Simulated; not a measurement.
**GaAs+ (quartet): inputs that go wrong at distance Ga1–As2 = 3.004 Å**

2 inputs are run for GaAs+ (quartet) as typed; the log has to tell whether the result can be used and what must change.

The runs use an electronic-structure code, Gaussian basis; the settings change from run to run.

15 further runs of the same task are left out: 2 for a known fault of the program, 11 that didn't finish, 2 set aside as unsound or not needed.

## Step 1: What is computed

The geometry derives from a PBE0/def2-TZVP stationary point (not a proven minimum). One bond is set to the value named and the two fragments are kept rigid. No spin-orbit coupling is included. The filled d shell of Ga, As may be among the frozen orbitals whatever the setting's name suggests; the logs give the count.

2 atoms, charge 1, spin multiplicity 4.

Atoms are counted from 1 here; the program's logs count them from 0.

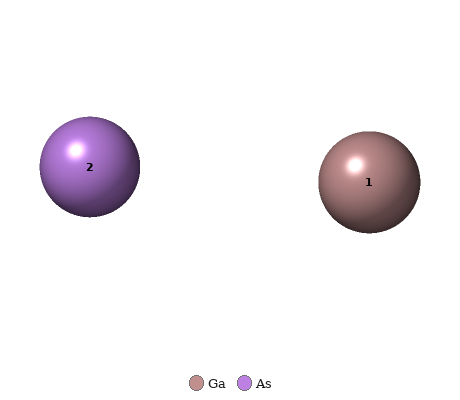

The structure; gallium pink, arsenic purple; atoms are numbered from 1 in the order of the file.

Geometry (Å):

```
Ga    0.0000    0.0000    0.0000
As    0.0000    0.0000    3.0040
```

## Step 2: Attempt 1

Input file in.yaml:

```yaml
crystal:
  periodic: [false, false, false]
  atoms:
    - {symbol: Ga, position_ang: [0.000000, 0.000000, 0.000000]}
    - {symbol: As, position_ang: [0.000000, 0.000000, 3.004000]}
basis:
  gaussian: {orbitals: STO-3G}
total_charge: 1
magnetization: {spin_polarized: false, initial_magnetization: 3}
correlation: {active_space: {window: {electrons: 5, orbitals: 5}, states: [{multiplicity: 4, weights: [1, 1]}], root: 2}}
```

On the command line:

```
$ dft run in.yaml --threads 1 --pin off --events-out ev --progress --plain --max-ram 2393MiB
```

Output:

```text
Error: the active space averages no state 2, counted from zero
```

Run time: 0.03 s. Hardware: 1 thread of Arm Neoverse V1, shared host.

Diagnosis: The run was refused. The root asked for lies beyond the states averaged. To mend it, average more states or name a lower root.

## Step 3: Attempt 2

Input file in.yaml:

```yaml
crystal:
  periodic: [false, false, false]
  atoms:
    - {symbol: Ga, position_ang: [0.000000, 0.000000, 0.000000]}
    - {symbol: As, position_ang: [0.000000, 0.000000, 3.004000]}
basis:
  gaussian: {orbitals: 6-31G, point_charges: [{charge: -0.50, position_ang: [4.530, 0.070, 0.872]}]}
total_charge: 1
magnetization: {spin_polarized: false, initial_magnetization: 3}
correlation: {method: sc_nevpt2, electrons: outside_noble_gas}
scf: {lower_state_search: full}
```

Same command.

Output:

```text
Error: this correlation method needs an active space: name one as the reference
```

Wall time 0.03 s (1 thread of Arm Neoverse V1, shared host).

What is wrong: The run was refused. This method needs an active space and has none. To mend it, add an active_space block.

## Step 4: Summary

| attempt | level | ended | cause | time |
| --- | --- | --- | --- | --- |
| 1 | CASSCF(5,5)/STO-3G | refused | the root asked for lies beyond the states averaged | 0.03 s |
| 2 | 'sc_nevpt2'/6-31G | refused | this method needs an active space and has none | 0.03 s |

2 refused.
